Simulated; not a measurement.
# Be: geometry relaxation (part 1 of 2)

The run: geometry relaxation of Be (R32, 8 atoms in the cell). Method and program: DFT PBE, scalar-relativistic, plane waves, PAW, no spin polarisation.

The structure was made by a generator, so it may or may not be a known phase. Figures and captions count atoms from 1; the log counts them from 0 in places.

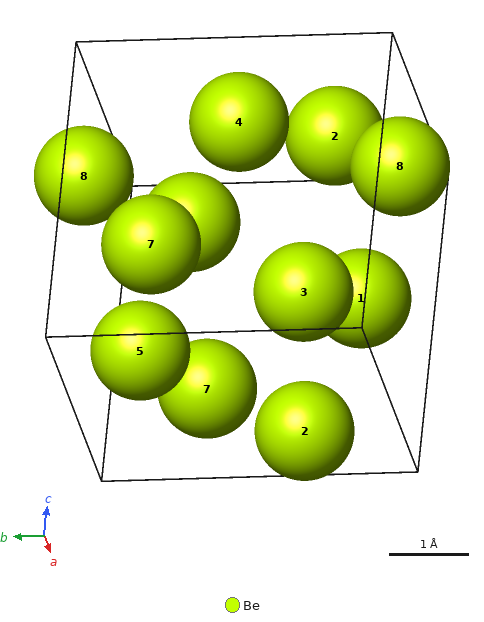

The input geometry (spheres-only view of the cell of the calculation, seen at an oblique angle; atoms are numbered from 1 in the order of the input).

Input
```yaml
crystal:
  lattice:
    - [3.0003643729, 1.7322611617, 2.102082578]
    - [-3.0003643729, 1.7322611617, 2.102082578]
    - [0.0, -3.4645223734, 2.1020825368]
  atoms:
    - { symbol: Be, position: [0.8074666587, 0.1925333413, 0.5] }
    - { symbol: Be, position: [0.695590369, 0.304409631, 0.0] }
    - { symbol: Be, position: [0.2539251852, 0.2539251852, 0.2539251852] }
    - { symbol: Be, position: [0.1925333413, 0.5, 0.8074666587] }
    - { symbol: Be, position: [0.5, 0.8074666587, 0.1925333413] }
    - { symbol: Be, position: [0.7460748148, 0.7460748148, 0.7460748148] }
    - { symbol: Be, position: [0.0, 0.695590369, 0.304409631] }
    - { symbol: Be, position: [0.304409631, 0.0, 0.695590369] }
basis:
  ecutwfc: 420
kpoints:
  mp_grid: { grid: [12, 12, 12] }
hamiltonian:
  xc: pbe
scf:
  occupations: { method: fermi_dirac, width: 0.15 }
output:
  forces: true
  stress: true
  eigenvalues: true
  write_density: true
  write_potential: true
  elf: true
  volumetric_format: npy
relax:
  adjacent_minimum: "off"
  f_tol: 0.001
  max_steps: 60
  cell: { stress_tol: 0.01 }
```

Run on 4 threads of Arm Neoverse V2, 24 GiB of memory available, shared host.

Run as:
```bash
dft run input.yaml --threads 4 --pin off --max-ram 8192MiB --backend cpu --events-out ev --progress --plain --runs-dir out
```

What the program printed
```
Engine: dft, aarch64-unknown-linux-gnu
Pseudopotentials: kind: paw
Pseudopotential: Be, paw, valence charge 2, recommended cutoff 420 eV (normal), Be.paw
Functional definition: PBE
  parameter kappa = 0.804
  parameter beta = 0.06672455060314922
  exchange = pbe_x(kappa = kappa, mu = beta*pi^2/3)
  correlation = pbe_c(beta = beta)
Crystal: 8 atoms, lattice volume = 65.552 Å³
Basis set: ecut = 420 eV, 1267 PW (Γ), exchange–correlation on 60×60×60 points (8 copies of the dense FFT grid, shifted against one another)
Bands: 16, of which v1, the nominal top of the filled ones, is band 8 counted from 1 (7 counted from 0)
Symmetry: 6 space group operations
Space group: R32 (ITA 155), of the structure as read, at distance tolerance 4.0e-5 Å
k-points: 189 of 1728 (time reversal used)
Non-local potential: Be, projectors of the file, l = 0: 2, l = 1: 2, l = 2: 1
PAW form: soft (Blöchl's): semilocal exchange-correlation on the pseudo side does not see the compensation charge
PAW one-centre angular grid: Be, 110 points (default); XC on 64 Gauss nodes
Initial density: superposition of atomic densities (neutral atoms: chi_scale 0, normalization atom), corrected by the library's trained network
Initial wavefunctions: pseudopotential atomic-orbital guess
Functional: x = pbe(κ = 0.804, μ = 0.2195149727645171), c = pbe(β = 0.06672455060314922)
SCF iter   1: F=—  HF=-741.812123 eV  |F-HF|=—  |Δ(HF+E_count)|=         —  Δρ=2.14e-3  dr2=2.84e-3  ethr=1.77e-3  ⟨swp⟩=5.2  Hψ=17482  notcnv=0  defer=4
preconditioner: auto → Kerker (q_TF=auto, 2.157 Å⁻¹)  [metal: Δε(μ)=0.009 eV  Ē_g=9.235 eV  σ=0.150 eV  W_gap=0.01  n_scr=12 (ndim 8)  ℏωp=18.3 eV  f_vac=0.000  D(μ)=0.71/eV (n_scr^D=0)]
SCF iter   2: F=—  HF=-741.811898 eV  |F-HF|=—  |Δ(HF+E_count)|=   2.24e-4  Δρ=1.29e-3  dr2=1.02e-3  ethr=1.77e-5  ⟨swp⟩=1.0  Hψ=4540  notcnv=0
SCF iter   3: F=—  HF=-741.811635 eV  |F-HF|=—  |Δ(HF+E_count)|=   2.63e-4  Δρ=8.23e-5  dr2=4.26e-6  ethr=6.39e-6  ⟨swp⟩=2.0  Hψ=4449  notcnv=0
SCF iter   4: F=—  HF=-741.811452 eV  |F-HF|=—  |Δ(HF+E_count)|=   1.83e-4  Δρ=9.25e-6  dr2=6.95e-8  ethr=6.25e-10  ⟨swp⟩=6.3  Hψ=16407  notcnv=0
iter 5 did not close the SCF: its close was put off for the readings that it lacked (scf_convergence_deferred on its scf_iter line)
SCF iter   5: F=-741.811452 eV  HF=-741.811452 eV  |F-HF|=1.60e-9  |Δ(HF+E_count)|=   2.18e-8  Δρ=2.65e-6  dr2=5.42e-9  ethr=4.34e-10  ⟨swp⟩=1.4  Hψ=3538  notcnv=0
SCF iter   6: F=-741.811452 eV  HF=-741.811452 eV  |F-HF|=5.71e-11  |Δ(HF+E_count)|=   1.09e-9  Δρ=3.89e-7  dr2=1.38e-10  ethr=3.39e-11  ⟨swp⟩=4.1  Hψ=12545  notcnv=0
SCF 1 converged in 6 iterations: F = -741.811452 eV  dr2 = 1.38e-10
  greatest PAW one-centre occupation: 0.366 electrons in one spin orbital (limit 2), on the Be atom at site 4 (counted from 0), in its partial waves of l = 0
relax step   1: F+E_penalty+E_count = -741.81145196 eV  Δ(F+E_penalty+E_count) = +0.000e0 eV  max|allowed force component| = 3.046e-3 eV/Å  Δτ_max = 0.0000 Å  P = +0.062 GPa  Ω = 65.552 Å³  (6 SCF iters, dr2 threshold 1.00e-7 eV, accepted)
Crystal: 8 atoms, lattice volume = 65.574 Å³
Initial density: handed on by an earlier stage of this run
Initial wavefunctions: those handed on with the density
iter 1 solved again at ethr=3.74e-9 eV; its pass at ethr=3.10e-3 eV (dr2=5.98e-7 eV) is discarded
SCF iter   1: F=—  HF=-741.811638 eV  |F-HF|=—  |Δ(HF+E_count)|=         —  Δρ=2.70e-5  dr2=6.27e-7  ethr=3.74e-9  ⟨swp⟩=2.1  Hψ=16943  notcnv=0
preconditioner: auto → Kerker (q_TF=auto, 2.157 Å⁻¹)  [metal: Δε(μ)=0.014 eV  Ē_g=9.234 eV  σ=0.150 eV  W_gap=0.02  n_scr=12 (ndim 8)  ℏωp=18.3 eV  f_vac=0.000  D(μ)=0.71/eV (n_scr^D=0)]
SCF iter   2: F=—  HF=-741.811459 eV  |F-HF|=—  |Δ(HF+E_count)|=   1.80e-4  Δρ=1.57e-5  dr2=2.07e-7  ethr=3.74e-9  ⟨swp⟩=2.0  Hψ=4538  notcnv=0
SCF iter   3: F=-741.811459 eV  HF=-741.811459 eV  |F-HF|=5.23e-10  |Δ(HF+E_count)|=   6.54e-8  Δρ=1.53e-6  dr2=1.51e-9  ethr=8.74e-11  ⟨swp⟩=5.0  Hψ=14414  notcnv=0
SCF 2 converged in 3 iterations: F = -741.811459 eV  dr2 = 1.51e-9
  greatest PAW one-centre occupation: 0.366 electrons in one spin orbital (limit 2), on the Be atom at site 3 (counted from 0), in its partial waves of l = 0
relax step   2: F+E_penalty+E_count = -741.81145853 eV  Δ(F+E_penalty+E_count) = -6.574e-6 eV  max|allowed force component| = 2.425e-3 eV/Å  Δτ_max = 0.0004 Å  P = +0.025 GPa  Ω = 65.574 Å³  energy of the carried Pulay correction = -4.920e-6 eV  (3 SCF iters, dr2 threshold 1.40e-8 eV, accepted)
Crystal: 8 atoms, lattice volume = 65.602 Å³
iter 1 solved again at ethr=4.23e-8 eV; its pass at ethr=3.10e-3 eV (dr2=6.77e-6 eV) is discarded
SCF iter   1: F=—  HF=-741.811642 eV  |F-HF|=—  |Δ(HF+E_count)|=         —  Δρ=8.92e-5  dr2=7.15e-6  ethr=4.23e-8  ⟨swp⟩=2.1  Hψ=16890  notcnv=0
preconditioner: auto → Kerker (q_TF=auto, 2.157 Å⁻¹)  [metal: Δε(μ)=0.015 eV  Ē_g=9.231 eV  σ=0.150 eV  W_gap=0.02  n_scr=12 (ndim 8)  ℏωp=18.3 eV  f_vac=0.000  D(μ)=0.71/eV (n_scr^D=0)]
SCF iter   2: F=—  HF=-741.811467 eV  |F-HF|=—  |Δ(HF+E_count)|=   1.75e-4  Δρ=5.18e-5  dr2=2.33e-6  ethr=4.23e-8  ⟨swp⟩=1.0  Hψ=3024  notcnv=0
SCF iter   3: F=—  HF=-741.811466 eV  |F-HF|=—  |Δ(HF+E_count)|=   5.74e-7  Δρ=4.53e-6  dr2=1.57e-8  ethr=1.46e-8  ⟨swp⟩=2.1  Hψ=4526  notcnv=0
SCF iter   4: F=—  HF=-741.811466 eV  |F-HF|=—  |Δ(HF+E_count)|=   1.04e-7  Δρ=7.73e-7  dr2=5.21e-10  ethr=1.10e-11  ⟨swp⟩=6.0  Hψ=11647  notcnv=0
SCF iter   5: F=-741.811466 eV  HF=-741.811466 eV  |F-HF|=4.32e-12  |Δ(HF+E_count)|=  1.00e-10  Δρ=9.87e-8  dr2=9.27e-12  ethr=3.26e-12  ⟨swp⟩=3.3  Hψ=11614  notcnv=0
SCF 3 converged in 5 iterations: F = -741.811466 eV  dr2 = 9.27e-12
relax step   3: F+E_penalty+E_count = -741.81146600 eV  Δ(F+E_penalty+E_count) = -7.465e-6 eV  max|allowed force component| = 2.286e-3 eV/Å  Δτ_max = 0.0017 Å  P = -0.020 GPa  Ω = 65.602 Å³  energy of the carried Pulay correction = -1.119e-5 eV  (5 SCF iters, dr2 threshold 1.75e-9 eV, accepted)
Crystal: 8 atoms, lattice volume = 65.591 Å³
iter 1 solved again at ethr=1.72e-6 eV; its pass at ethr=3.10e-3 eV (dr2=2.76e-4 eV) is discarded
SCF iter   1: F=—  HF=-741.811772 eV  |F-HF|=—  |Δ(HF+E_count)|=         —  Δρ=5.69e-4  dr2=2.89e-4  ethr=1.72e-6  ⟨swp⟩=2.1  Hψ=17712  notcnv=0
preconditioner: auto → Kerker (q_TF=auto, 2.157 Å⁻¹)  [metal: Δε(μ)=0.014 eV  Ē_g=9.232 eV  σ=0.150 eV  W_gap=0.02  n_scr=12 (ndim 8)  ℏωp=18.3 eV  f_vac=0.000  D(μ)=0.71/eV (n_scr^D=0)]
SCF iter   2: F=—  HF=-741.811716 eV  |F-HF|=—  |Δ(HF+E_count)|=   5.68e-5  Δρ=3.31e-4  dr2=9.50e-5  ethr=1.72e-6  ⟨swp⟩=1.0  Hψ=3024  notcnv=0
SCF iter   3: F=—  HF=-741.811528 eV  |F-HF|=—  |Δ(HF+E_count)|=   1.87e-4  Δρ=2.77e-5  dr2=6.22e-7  ethr=5.94e-7  ⟨swp⟩=2.1  Hψ=4524  notcnv=0
SCF iter   4: F=—  HF=-741.811529 eV  |F-HF|=—  |Δ(HF+E_count)|=   5.72e-7  Δρ=5.28e-6  dr2=2.58e-8  ethr=3.89e-9  ⟨swp⟩=2.1  Hψ=4543  notcnv=0
SCF iter   5: F=-741.811529 eV  HF=-741.811529 eV  |F-HF|=6.98e-11  |Δ(HF+E_count)|=   5.52e-9  Δρ=4.69e-7  dr2=2.02e-10  ethr=6.34e-12  ⟨swp⟩=4.2  Hψ=13343  notcnv=0
SCF 4 converged in 5 iterations: F = -741.811529 eV  dr2 = 2.02e-10
relax step   4: F+E_penalty+E_count = -741.81152886 eV  Δ(F+E_penalty+E_count) = -6.286e-5 eV  max|allowed force component| = 1.163e-3 eV/Å  Δτ_max = 0.0118 Å  P = -0.002 GPa  Ω = 65.591 Å³  energy of the carried Pulay correction = -8.827e-6 eV  (5 SCF iters, dr2 threshold 1.01e-9 eV, accepted)
Crystal: 8 atoms, lattice volume = 65.590 Å³
iter 1 solved again at ethr=1.33e-6 eV; its pass at ethr=3.10e-3 eV (dr2=2.13e-4 eV) is discarded
SCF iter   1: F=—  HF=-741.811763 eV  |F-HF|=—  |Δ(HF+E_count)|=         —  Δρ=5.01e-4  dr2=2.24e-4  ethr=1.33e-6  ⟨swp⟩=2.1  Hψ=17454  notcnv=0
SCF iter   2: F=—  HF=-741.811720 eV  |F-HF|=—  |Δ(HF+E_count)|=   4.34e-5  Δρ=2.92e-4  dr2=7.37e-5  ethr=1.33e-6  ⟨swp⟩=1.0  Hψ=3024  notcnv=0
SCF iter   3: F=—  HF=-741.811546 eV  |F-HF|=—  |Δ(HF+E_count)|=   1.74e-4  Δρ=2.44e-5  dr2=4.92e-7  ethr=4.61e-7  ⟨swp⟩=2.0  Hψ=4523  notcnv=0
SCF iter   4: F=—  HF=-741.811546 eV  |F-HF|=—  |Δ(HF+E_count)|=   2.85e-7  Δρ=4.70e-6  dr2=2.02e-8  ethr=3.08e-9  ⟨swp⟩=2.1  Hψ=4544  notcnv=0
SCF iter   5: F=—  HF=-741.811546 eV  |F-HF|=—  |Δ(HF+E_count)|=   4.20e-9  Δρ=4.32e-7  dr2=1.69e-10  ethr=1.26e-10  ⟨swp⟩=2.6  Hψ=4618  notcnv=0
SCF iter   6: F=-741.811546 eV  HF=-741.811546 eV  |F-HF|=1.36e-12  |Δ(HF+E_count)|=  2.72e-11  Δρ=8.26e-8  dr2=5.25e-12  ethr=1.00e-12  ⟨swp⟩=5.1  Hψ=10022  notcnv=0
the search or the solves at the SCF's close seem to have found levels that the self-consistency loop had missed (the run counts 1). By its estimate they hold under 1e-12 electrons; where the run keeps them, the occupations were computed again with them
SCF 5 converged in 6 iterations: F = -741.811546 eV  dr2 = 5.25e-12
  greatest PAW one-centre occupation: 0.365 electrons in one spin orbital (limit 2), on the Be atom at site 4 (counted from 0), in its partial waves of l = 0
relax step   5: F+E_penalty+E_count = -741.81154636 eV  Δ(F+E_penalty+E_count) = -1.750e-5 eV  max|allowed force component| = 9.997e-4 eV/Å  Δτ_max = 0.0105 Å  P = +0.004 GPa  Ω = 65.590 Å³  energy of the carried Pulay correction = -8.445e-6 eV  (6 SCF iters, dr2 threshold 8.45e-11 eV, accepted)
Initial wavefunctions: pseudopotential atomic-orbital guess (no wavefunctions were taken with the density)
iter 1 solved again at ethr=1.04e-9 eV; its pass at ethr=3.10e-3 eV (dr2=1.67e-7 eV) is discarded
SCF iter   1: F=—  HF=-741.811704 eV  |F-HF|=—  |Δ(HF+E_count)|=         —  Δρ=1.49e-6  dr2=1.49e-9  ethr=1.04e-9  ⟨swp⟩=3.4  Hψ=25589  notcnv=0
SCF iter   2: F=—  HF=-741.811554 eV  |F-HF|=—  |Δ(HF+E_count)|=   1.50e-4  Δρ=6.84e-7  dr2=2.77e-10  ethr=9.34e-12  ⟨swp⟩=3.0  Hψ=6150  notcnv=0
SCF iter   3: F=—  HF=-741.811554 eV  |F-HF|=—  |Δ(HF+E_count)|=  9.89e-12  Δρ=4.77e-7  dr2=1.32e-10  ethr=1.73e-12  ⟨swp⟩=1.0  Hψ=3024  notcnv=0
SCF iter   4: F=-741.811554 eV  HF=-741.811554 eV  |F-HF|=0.00e0  |Δ(HF+E_count)|=  1.59e-11  Δρ=3.07e-8  dr2=5.23e-13  ethr=1.00e-12  ⟨swp⟩=3.0  Hψ=11480  notcnv=0
SCF 6 converged in 4 iterations: F = -741.811554 eV  dr2 = 5.23e-13
  greatest PAW one-centre occupation: 0.365 electrons in one spin orbital (limit 2), on the Be atom at site 0 (counted from 0), in its partial waves of l = 0
relax step   6: F+E_penalty+E_count = -741.81155411 eV  Δ(F+E_penalty+E_count) = -7.758e-6 eV  max|allowed force component| = 1.001e-3 eV/Å  Δτ_max = 0.0000 Å  P = +0.004 GPa  Ω = 65.590 Å³  stress off target by 1.08e-2 GPa  SCF on the basis re-selected at this cell (its energy is not comparable with the rows above)  (4 SCF iters)
basis re-selected at this cell: Δ(F+E_penalty+E_count) = -7.758e-6 eV, ΔP = +0.000 GPa vs the last step (what re-selecting the basis moved, of the pressure what is left beyond the Pulay correction that the steps carried, after the strain that the cell walked since its last selection, with what the two solves' SCF thresholds leave and, on support functions, any second-order correction that the steps lacked; it is no measure of the basis error at this ecutwfc). This SCF's stress stands 1.08e-2 GPa from its target on what of the cell is left free (relax.cell.stress_tol is 1.00e-2 GPa) and its largest allowed force component is 1.00e-3 eV/Å (relax.f_tol is 1.00e-3 eV/Å): not within both, so this SCF does not close the relaxation
Crystal: 8 atoms, lattice volume = 65.594 Å³
iter 1 solved again at ethr=3.74e-8 eV; its pass at ethr=3.10e-3 eV (dr2=5.98e-6 eV) is discarded
SCF iter   1: F=—  HF=-741.811704 eV  |F-HF|=—  |Δ(HF+E_count)|=         —  Δρ=7.63e-5  dr2=6.28e-6  ethr=3.74e-8  ⟨swp⟩=2.5  Hψ=16743  notcnv=0
SCF iter   2: F=—  HF=-741.811550 eV  |F-HF|=—  |Δ(HF+E_count)|=   1.54e-4  Δρ=4.40e-5  dr2=2.06e-6  ethr=3.74e-8  ⟨swp⟩=1.0  Hψ=3024  notcnv=0
SCF iter   3: F=—  HF=-741.811550 eV  |F-HF|=—  |Δ(HF+E_count)|=   4.93e-7  Δρ=3.83e-6  dr2=1.43e-8  ethr=1.29e-8  ⟨swp⟩=2.0  Hψ=4503  notcnv=0
SCF iter   4: F=—  HF=-741.811550 eV  |F-HF|=—  |Δ(HF+E_count)|=   5.20e-9  Δρ=7.60e-7  dr2=4.29e-10  ethr=8.94e-11  ⟨swp⟩=2.2  Hψ=4562  notcnv=0
SCF iter   5: F=-741.811550 eV  HF=-741.811550 eV  |F-HF|=2.73e-12  |Δ(HF+E_count)|=  5.76e-11  Δρ=1.04e-7  dr2=8.73e-12  ethr=1.83e-12  ⟨swp⟩=5.0  Hψ=10071  notcnv=0
SCF 7 converged in 5 iterations: F = -741.811550 eV  dr2 = 8.73e-12
  greatest PAW one-centre occupation: 0.365 electrons in one spin orbital (limit 2), on the Be atom at site 1 (counted from 0), in its partial waves of l = 0
relax step   7: F+E_penalty+E_count = -741.81154993 eV  Δ(F+E_penalty+E_count) = +4.185e-6 eV  max|allowed force component| = 2.326e-3 eV/Å  Δτ_max = 0.0010 Å  P = -0.008 GPa  Ω = 65.594 Å³  energy of the carried Pulay correction = -1.323e-6 eV  (5 SCF iters, dr2 threshold 2.93e-10 eV, rejected (line search))
iter 1 solved again at ethr=2.28e-8 eV; its pass at ethr=3.10e-3 eV (dr2=3.66e-6 eV) is discarded
SCF iter   1: F=—  HF=-741.811706 eV  |F-HF|=—  |Δ(HF+E_count)|=         —  Δρ=6.06e-5  dr2=3.84e-6  ethr=2.28e-8  ⟨swp⟩=2.3  Hψ=16754  notcnv=0
SCF iter   2: F=—  HF=-741.811555 eV  |F-HF|=—  |Δ(HF+E_count)|=   1.52e-4  Δρ=3.51e-5  dr2=1.27e-6  ethr=2.28e-8  ⟨swp⟩=1.0  Hψ=3024  notcnv=0
SCF iter   3: F=—  HF=-741.811554 eV  |F-HF|=—  |Δ(HF+E_count)|=   5.11e-7  Δρ=2.96e-6  dr2=7.89e-9  ethr=7.95e-9  ⟨swp⟩=2.0  Hψ=4523  notcnv=0
SCF iter   4: F=—  HF=-741.811554 eV  |F-HF|=—  |Δ(HF+E_count)|=   2.85e-9  Δρ=5.08e-7  dr2=2.03e-10  ethr=4.93e-11  ⟨swp⟩=2.1  Hψ=4556  notcnv=0
SCF iter   5: F=—  HF=-741.811554 eV  |F-HF|=—  |Δ(HF+E_count)|=  3.91e-11  Δρ=8.86e-8  dr2=5.62e-12  ethr=1.27e-12  ⟨swp⟩=2.0  Hψ=4533  notcnv=0
SCF iter   6: F=-741.811554 eV  HF=-741.811554 eV  |F-HF|=0.00e0  |Δ(HF+E_count)|=  4.55e-13  Δρ=1.28e-8  dr2=1.06e-13  ethr=1.00e-12  ⟨swp⟩=4.1  Hψ=8463  notcnv=0
SCF 8 converged in 6 iterations: F = -741.811554 eV  dr2 = 1.06e-13
  greatest PAW one-centre occupation: 0.365 electrons in one spin orbital (limit 2), on the Be atom at site 3 (counted from 0), in its partial waves of l = 0
relax step   8: F+E_penalty+E_count = -741.81155418 eV  Δ(F+E_penalty+E_count) = -6.151e-8 eV  max|allowed force component| = 2.927e-5 eV/Å  Δτ_max = 0.0002 Å  P = +0.000 GPa  Ω = 65.591 Å³  energy of the carried Pulay correction = -3.714e-7 eV  (6 SCF iters, accepted)
iter 1 solved again at ethr=1.03e-9 eV; its pass at ethr=3.10e-3 eV (dr2=1.64e-7 eV) is discarded
SCF iter   1: F=—  HF=-741.811706 eV  |F-HF|=—  |Δ(HF+E_count)|=         —  Δρ=1.42e-6  dr2=1.45e-9  ethr=1.03e-9  ⟨swp⟩=3.4  Hψ=25604  notcnv=0
SCF iter   2: F=—  HF=-741.811555 eV  |F-HF|=—  |Δ(HF+E_count)|=   1.51e-4  Δρ=6.36e-7  dr2=2.79e-10  ethr=9.09e-12  ⟨swp⟩=3.0  Hψ=6158  notcnv=0
SCF iter   3: F=—  HF=-741.811555 eV  |F-HF|=—  |Δ(HF+E_count)|=  8.64e-12  Δρ=4.39e-7  dr2=1.33e-10  ethr=1.74e-12  ⟨swp⟩=1.0  Hψ=3024  notcnv=0
SCF iter   4: F=—  HF=-741.811555 eV  |F-HF|=—  |Δ(HF+E_count)|=  5.00e-12  Δρ=2.12e-7  dr2=3.23e-11  ethr=1.00e-12  ⟨swp⟩=1.0  Hψ=3024  notcnv=0
SCF iter   5: F=—  HF=-741.811555 eV  |F-HF|=—  |Δ(HF+E_count)|=  1.14e-12  Δρ=1.68e-7  dr2=2.05e-11  ethr=1.00e-12  ⟨swp⟩=1.0  Hψ=3024  notcnv=0
SCF iter   6: F=—  HF=-741.811555 eV  |F-HF|=—  |Δ(HF+E_count)|=  6.82e-13  Δρ=1.30e-7  dr2=1.20e-11  ethr=1.00e-12  ⟨swp⟩=1.0  Hψ=3024  notcnv=0
SCF iter   7: F=-741.811555 eV  HF=-741.811555 eV  |F-HF|=4.55e-13  |Δ(HF+E_count)|=  6.82e-13  Δρ=4.33e-8  dr2=1.27e-12  ethr=1.00e-12  ⟨swp⟩=3.2  Hψ=9923  notcnv=0
SCF 9 converged in 7 iterations: F = -741.811555 eV  dr2 = 1.27e-12
relax step   9: F+E_penalty+E_count = -741.81155505 eV  Δ(F+E_penalty+E_count) = -8.712e-7 eV  max|allowed force component| = 2.935e-5 eV/Å  Δτ_max = 0.0000 Å  P = +0.000 GPa  Ω = 65.591 Å³  stress off target by 1.63e-4 GPa  SCF on the basis re-selected at this cell (its energy is not comparable with the rows above)  (7 SCF iters)
```

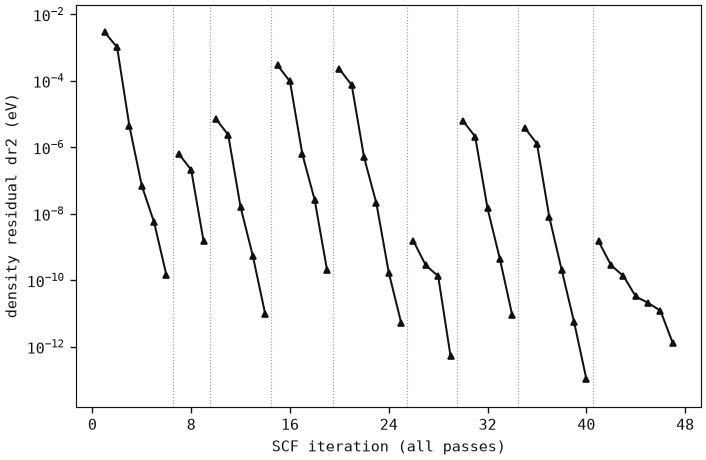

Convergence of the self-consistent field: density residual dr2 against the SCF iteration. The dotted lines part the SCF passes of the relaxation: geometry steps, rejected trials and re-solves on a re-selected basis. The 9 passes take 3 to 7 iterations each, 47 in all.

Cost: the PBE cell relaxation behind this (8 atoms in its input) took 43 s on 4 threads of Arm Neoverse V2. The machine was shared with other jobs. The program was a development build.
